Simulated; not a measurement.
# Single-point calculation of LaAs

The run: single-point calculation of LaAs (2 atoms in the cell). Method and program: DFT PBE, scalar-relativistic, plane waves, PAW, no spin polarisation.

The structure was built on a prototype by a generator; it need not be a known phase. Figures and captions count atoms from 1; the log counts them from 0 in places.

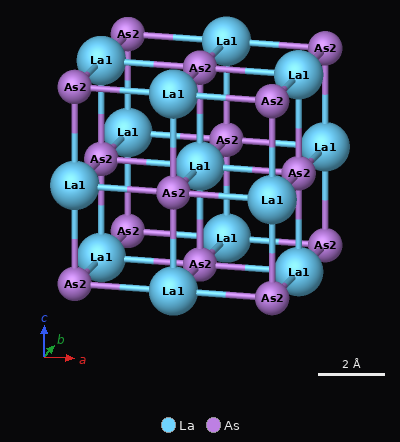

*The structure as given in the input (ball-and-stick view of the cell 4 times as large as that of the calculation, set on its symmetry axes, seen slightly off an axis; atoms are numbered from 1 in the order of the input).*

Near neighbours in the crystal (not all of them lie inside the picture): La has 6 As at 3.14 Å; As has 6 La at 3.14 Å.

The input
```yaml
crystal:
  lattice:
    - [0.0, 3.1378637748, 3.1378637748]
    - [3.1378637748, 0.0, 3.1378637748]
    - [3.1378637748, 3.1378637748, 0.0]
  atoms:
    - { symbol: La, position: [0.5, 0.5, 0.5] }
    - { symbol: As, position: [0.0, 0.0, 0.0] }
basis:
  ecutwfc: 420
kpoints:
  mp_grid: { grid: [14, 14, 14] }
hamiltonian:
  xc: pbe
scf:
  occupations: { method: gaussian, width: 0.15 }
output:
  forces: true
  stress: true
  eigenvalues: true
  write_density: true
  write_potential: true
  elf: true
  volumetric_format: npy
```

Hardware: 2 threads of Arm Neoverse V1, 24 GiB of memory available, shared host.

Command:
```bash
dft run input.yaml --threads 2 --pin off --max-ram 5120MiB --backend cpu --events-out ev --progress --plain --runs-dir out
```

The program's output
```
Engine: dft, aarch64-unknown-linux-gnu
Pseudopotentials: kind: paw
Pseudopotential: La, paw, valence charge 11, recommended cutoff 420 eV (normal), La.paw
Pseudopotential: As, paw, valence charge 15, recommended cutoff 420 eV (normal), As.paw
Functional definition: PBE
  parameter kappa = 0.804
  parameter beta = 0.06672455060314922
  exchange = pbe_x(kappa = kappa, mu = beta*pi^2/3)
  correlation = pbe_c(beta = beta)
Crystal: 2 atoms, lattice volume = 61.792 Å³
Basis set: ecut = 420 eV, 1243 PW (Γ), exchange–correlation on 60×60×60 points (8 copies of the dense FFT grid, shifted against one another)
Bands: 17, of which v1, the nominal top of the filled ones, is band 13 counted from 1 (12 counted from 0)
Symmetry: 48 space group operations
Space group: Fm-3m (ITA 225), of the structure as read, at distance tolerance 4.0e-5 Å
k-points: 104 of 2744
Non-local potential: La, projectors of the file, l = 0: 3, l = 1: 2, l = 2: 2, l = 3: 3
Non-local potential: As, projectors of the file, l = 0: 2, l = 1: 2, l = 2: 3, l = 3: 1
PAW form: soft (Blöchl's): semilocal exchange-correlation on the pseudo side does not see the compensation charge
PAW one-centre angular grid: La, 590 points (default); XC on 64 Gauss nodes
PAW one-centre angular grid: As, 590 points (default); XC on 64 Gauss nodes
Initial density: superposition of atomic densities (neutral atoms: chi_scale 0, normalization atom), corrected by the library's trained network
Initial wavefunctions: pseudopotential atomic-orbital guess
Functional: x = pbe(κ = 0.804, μ = 0.2195149727645171), c = pbe(β = 0.06672455060314922)
SCF iter   1: F=—  HF=-11109.347538 eV  |F-HF|=—  |Δ(HF+E_count)|=         —  Δρ=8.39e-4  dr2=7.54e-4  ethr=1.77e-3  ⟨swp⟩=3.8  Hψ=6926  notcnv=0
preconditioner: auto → Kerker (q_TF=auto, 2.362 Å⁻¹)  [metal: Δε(μ)=0.032 eV  Ē_g=10.856 eV  σ=0.150 eV  W_gap=0.12  n_scr=14 (ndim 8)  ℏωp=17.7 eV  f_vac=0.000  D(μ)=0.11/eV (n_scr^D=0)]
SCF iter   2: F=—  HF=-11109.346942 eV  |F-HF|=—  |Δ(HF+E_count)|=   5.96e-4  Δρ=3.45e-4  dr2=6.42e-5  ethr=2.90e-6  ⟨swp⟩=2.3  Hψ=3992  notcnv=0
SCF iter   3: F=—  HF=-11109.346988 eV  |F-HF|=—  |Δ(HF+E_count)|=   4.56e-5  Δρ=1.64e-4  dr2=1.33e-5  ethr=2.47e-7  ⟨swp⟩=2.0  Hψ=3122  notcnv=0
SCF iter   4: F=—  HF=-11109.346997 eV  |F-HF|=—  |Δ(HF+E_count)|=   8.71e-6  Δρ=7.16e-5  dr2=1.57e-6  ethr=5.13e-8  ⟨swp⟩=3.0  Hψ=3150  notcnv=0
SCF iter   5: F=—  HF=-11109.346999 eV  |F-HF|=—  |Δ(HF+E_count)|=   2.73e-6  Δρ=1.34e-5  dr2=1.63e-7  ethr=6.05e-9  ⟨swp⟩=2.0  Hψ=3127  notcnv=0
SCF iter   6: F=-11109.346999 eV  HF=-11109.346999 eV  |F-HF|=4.77e-10  |Δ(HF+E_count)|=   4.78e-9  Δρ=3.70e-6  dr2=8.12e-9  ethr=3.85e-10  ⟨swp⟩=9.3  Hψ=13105  notcnv=0
SCF 1 converged in 6 iterations: F = -11109.346999 eV  dr2 = 8.12e-9
  greatest PAW one-centre occupation: 0.999 electrons in one spin orbital (limit 2), on the As atom at site 1 (counted from 0), in its partial waves of l = 2
```

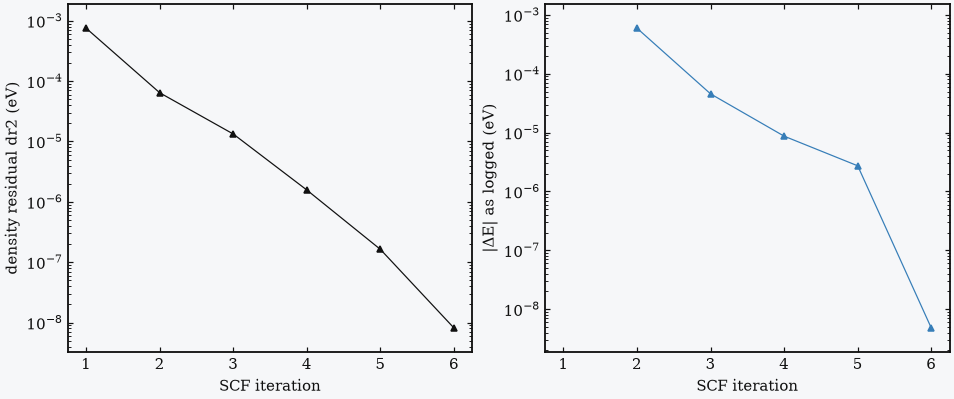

*Convergence of the self-consistent field: density residual dr2 and size of the energy change against the SCF iteration.*

The residual falls at every step.

```
SCF converged after 6 iterations
Free energy (F): -11109.346999 eV
Harris-Foulkes:  -11109.346999 eV  (|F-HF|=4.77e-10)
Internal energy: -11109.345727 eV  (E = F + TS)
E sigma→0 (E₀):  -11109.346363 eV
Entropy (-TS):   -0.001272 eV (-0.636 meV/atom)
Fermi energy:    9.299840 eV
--- Per-component energies (eV) ---
  E_band       = -286.361279
  E_kinetic    = 293.133995
  E_local      = -2303.668245  (includes V_loc(G=0)·N_el)
  E_nonlocal   = -574.876827
  E_hartree    = 1178.785655
  E_xc         = -218.136575
  E_vxc        = -226.234980  (∫ρ·V_xc dr)
  E_paw        = -7252.066682  (= ΣΔE_a)
  E_vpaw       = 167.709708  (= ΣTr[D̂ρ^β])
  E_aug_tail   = 0.000008  (compensation charges beyond the density's cutoff)
  E_ewald      = -2232.517055
  E_smearing   = -0.001272  (= −TS)
  E_closure    = 0.000000  (closes the sum)
  Σ components = -11109.346999   (vs F -11109.346999, Δ=0.00e0)
--- Forces (eV/Å), atoms counted from 1 ---
  atom   1  La     0.00000000    -0.00000000     0.00000000
  atom   2  As    -0.00000000     0.00000000    -0.00000000
  max |Σ_I F_I| component: 2.25e-29 eV/Å
--- Stress (GPa, compression-positive) ---
       -2.353780      -0.000000       0.000000
        0.000000      -2.353780       0.000000
       -0.000000       0.000000      -2.353780
  P = ⅓ Tr σ = -2.3538 GPa (-23.538 kbar)
--- Band table (eV; the first three rows and the last of 104) ---
  k-point 0: bands = ["-24.7401", "-24.7401", "-24.7306", "-24.7306", "-24.7306", "-23.0321", "-6.5849", "-6.5849", "-6.5849", "-0.5081", "9.3141", "9.3141", "9.3141", "10.8852", "10.8852", "10.8852", "11.3930"]
  k-point 1: bands = ["-24.7401", "-24.7401", "-24.7306", "-24.7305", "-24.7305", "-23.0307", "-6.6104", "-6.5862", "-6.5862", "-0.4556", "9.0368", "9.1627", "9.1627", "10.8655", "10.9438", "10.9438", "11.4664"]
  k-point 2: bands = ["-24.7401", "-24.7401", "-24.7305", "-24.7305", "-24.7305", "-23.0269", "-6.6802", "-6.5900", "-6.5900", "-0.3079", "8.4290", "8.8203", "8.8203", "10.8406", "11.0885", "11.0885", "11.5889"]
  k-point 103: bands = ["-24.7431", "-24.7401", "-24.7305", "-24.7303", "-24.7301", "-22.9919", "-6.8351", "-6.7915", "-6.7480", "0.1184", "7.6404", "8.0454", "8.1350", "10.9332", "11.3247", "11.6332", "11.6484"]
```

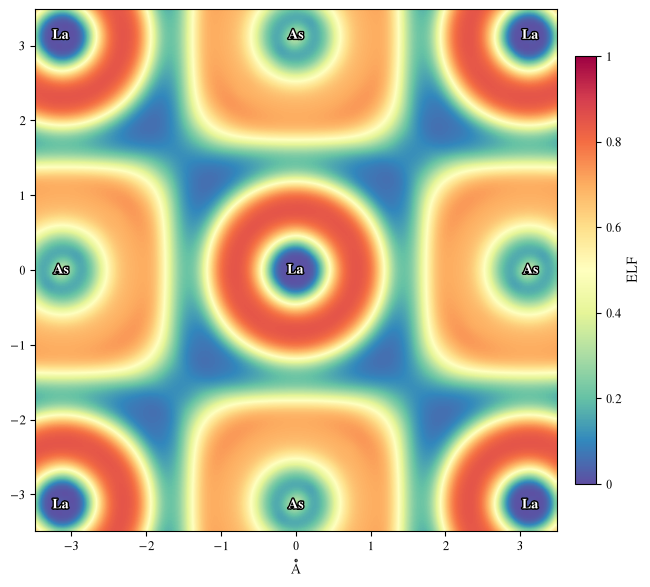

*ELF on the (100) plane of the conventional cell.*

Atoms in the plane: La and As. La–As (3.14 Å): the ELF peaks at about 0.70 in the valence shell of As, 1.1 Å from its nucleus, and drops to about 0.20 between the two atoms; a polar contact without a shared pair, in a metal. The strong features right at La lie inside the PAW spheres (semicore, d or f shells) and say nothing about bonding. The fields are those of the smooth PAW valence density.

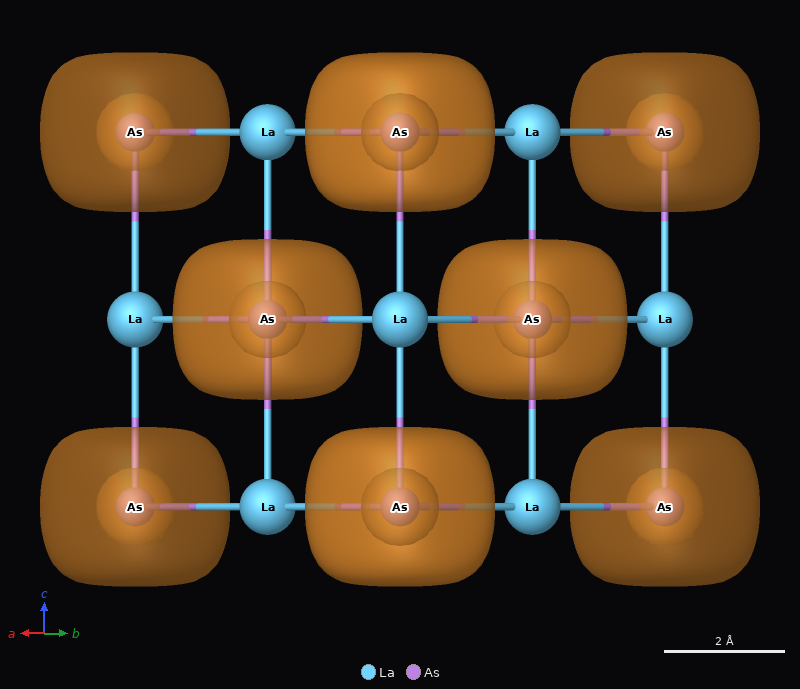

*Isosurface of the ELF at 0.55 (orange), seen along [110]. Core shells and regions of very low density are left out. Sticks mark near contacts. The outline is the cell set on symmetry axes.*

Along the contacts the grid gives the following. La–As (3.14 Å): the ELF peaks at about 0.70 in the valence shell of As, 1.1 Å from its nucleus, and drops to about 0.20 between the two atoms; no shared pair; the contact is polar.

Results in brief

| quantity | value |
| --- | --- |
| outcome | converged |
| space group (tolerance 0.01 Å) | Fm-3m (225) |
| electrons treated | 26 |
| free energy | −11109.3470 eV |
| Fermi energy | 9.300 eV |
| gap on the k-point mesh | none (metallic) |
| pressure | −2.35 GPa |
| largest force (length of the vector) | under 0.001 eV/Å |
| wall time | 4.3 s (CPU time 8.4 s) |
| peak memory | 0.41 GiB |
